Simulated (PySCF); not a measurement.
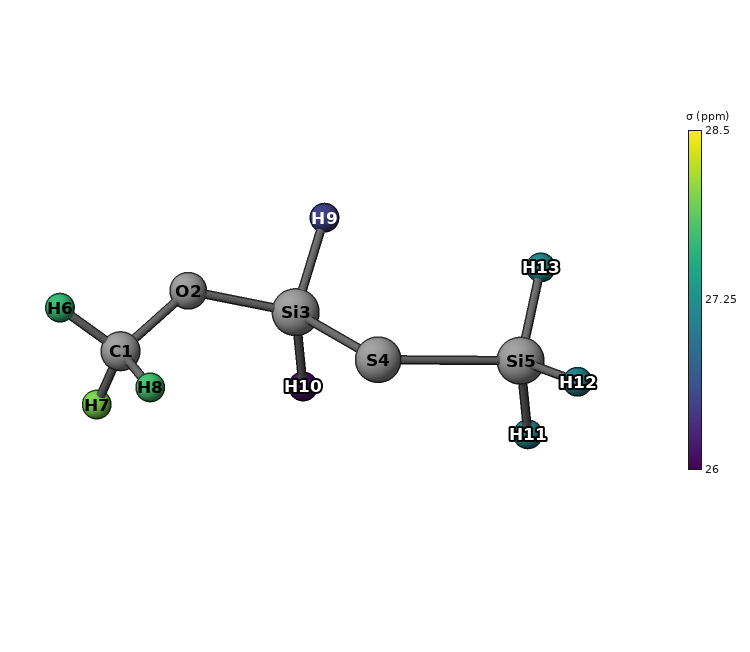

Atoms are coloured by their isotropic NMR shieldings (H only, the others grey). Geometry: a distorted geometry made from a computed GFN2-xTB structure, not a minimum. Level of theory: GIAO PBE0/pcSseg-1 NMR shielding, non-relativistic, gas phase (PySCF 2.14.0).

Q: Which H atom is the most shielded (lowest chemical shift)?

A: H7 (28.01 ppm).

Q: Which H atom is the least shielded (highest chemical shift)?

A: H10 (26.15 ppm).

Q: How wide is the range of H shifts?

A: 1.86 ppm.

List the isotropic NMR shieldings of the H atoms.

```json
{"atom": "H6", "σ (ppm)": "27.69"}
{"atom": "H7", "σ (ppm)": "28.01"}
{"atom": "H8", "σ (ppm)": "27.76"}
{"atom": "H9", "σ (ppm)": "26.49"}
{"atom": "H10", "σ (ppm)": "26.15"}
{"atom": "H11", "σ (ppm)": "27.19"}
{"atom": "H12", "σ (ppm)": "27.11"}
{"atom": "H13", "σ (ppm)": "27.21"}
```

Time and hardware: the PBE0/pcSseg-1 NMR shielding run behind this (13 atoms in its input) needed 13 s of wall time on one thread (processor not recorded).
